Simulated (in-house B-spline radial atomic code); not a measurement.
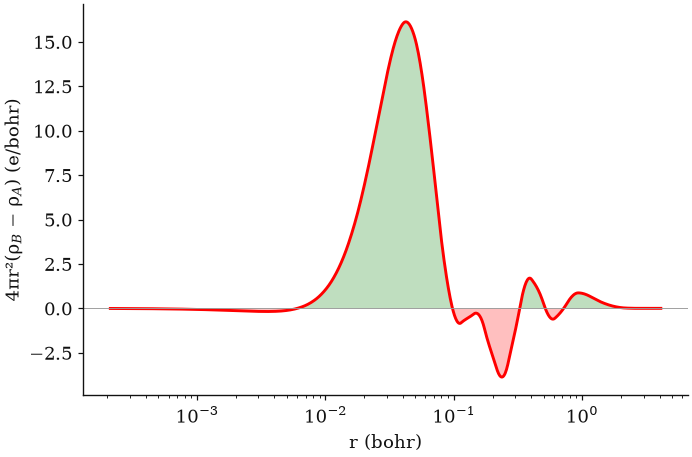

Two charge states of americium were computed: Am¹⁶⁺ in [Xe] 4f14 5d9 6s2 (5d3/2: 3, 5d5/2: 6); Am¹⁷⁺ in [He] 2s2 2p5 3s2 3p6 3d10 4s2 4p6 4d10 4f14 5s2 5p6 5d9 6s2 (2p1/2: 2, 2p3/2: 3, 5d3/2: 3, 5d5/2: 6). All numbers are computed, not measured: Dirac-Hartree-Fock, average of configuration, Fermi nucleus, basis-set limit (an in-house B-spline radial code).

The plot shows the radial density of run B less that of run A; on the logarithmic r axis, areas aren't charges.

Q: Which run is A and which is B? Where does the charge move?

Answer: A is Am¹⁷⁺ in [He] 2s2 2p5 3s2 3p6 3d10 4s2 4p6 4d10 4f14 5s2 5p6 5d9 6s2 (2p1/2: 2, 2p3/2: 3, 5d3/2: 3, 5d5/2: 6); B is Am¹⁶⁺ in [Xe] 4f14 5d9 6s2 (5d3/2: 3, 5d5/2: 6). B holds 1.5 electrons more than A where the difference is positive (most at r = 0.042 bohr) and 0.49 electrons fewer where it is negative (most at r = 0.24 bohr), a net change of +1. The energy of B less that of A is −18.90 keV.

Time and hardware: of two timed runs behind this, the shorter took 1.3 s of wall time and the longer 1.4 s, on one thread (processor not recorded).
